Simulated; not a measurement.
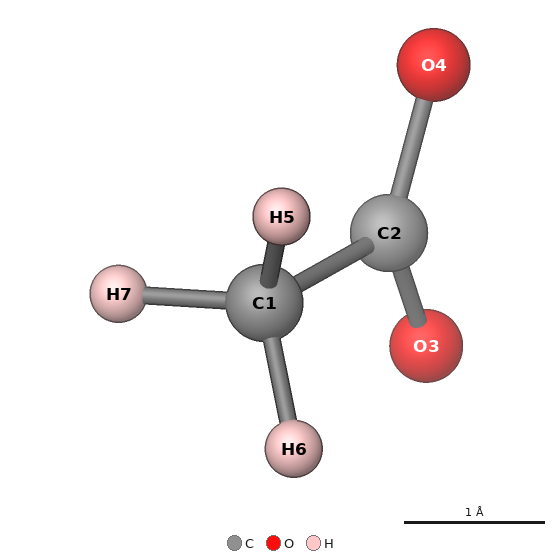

Source: calculation with the program.

Orthographic view. Depth is shown by fading: the farther an atom, the more it takes the colour of the background. The species has charge −1 and is a spin singlet. Geometry: moved along internal coordinates away from the minimum.

Write a Z-matrix (Å, degrees) in the order of the atom numbers, with these reference atoms: 2 to 1; 3 to 2, 1; 4 to 2, 3, 1; 5 to 1, 2, 3; 6 to 1, 5, 2; 7 to 1, 5, 6.

```
C  
C    1   1.551
O    2   1.186   1   115.4
O    2   1.249   3   128.8   1  -178.5
H    1   1.093   2   111.3   3   156.7
H    1   1.093   5   110.5   2   123.7
H    1   1.096   5   108.0   6   117.4
```

Cost: the run behind this (7 atoms in its input) took 1.9 s of wall time on 2 threads (processor not recorded). The program was a development build.
